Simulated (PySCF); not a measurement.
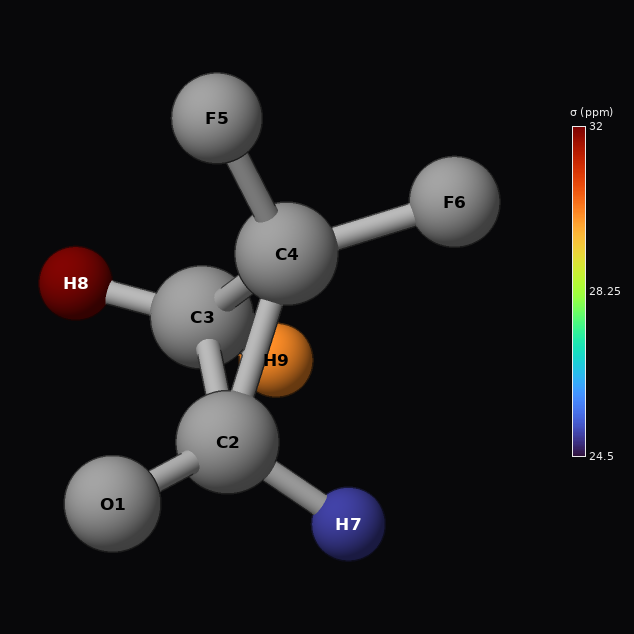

Atoms are coloured by their isotropic NMR shieldings (H only, the others grey). State: charge −1, singlet. Geometry: a frame of a GFN2-xTB molecular-dynamics simulation, not a minimum. Level of theory: GIAO PBE0/pcSseg-1 NMR shielding, non-relativistic, gas phase (PySCF 2.14.0).

List the isotropic NMR shieldings of the H atoms.

| atom | σ (ppm) |
| --- | --- |
| H7 | 24.99 |
| H8 | 31.96 |
| H9 | 30.01 |

The PBE0/pcSseg-1 NMR shielding run behind this (9 atoms in its input) took 22 s of wall time on one thread (processor not recorded).
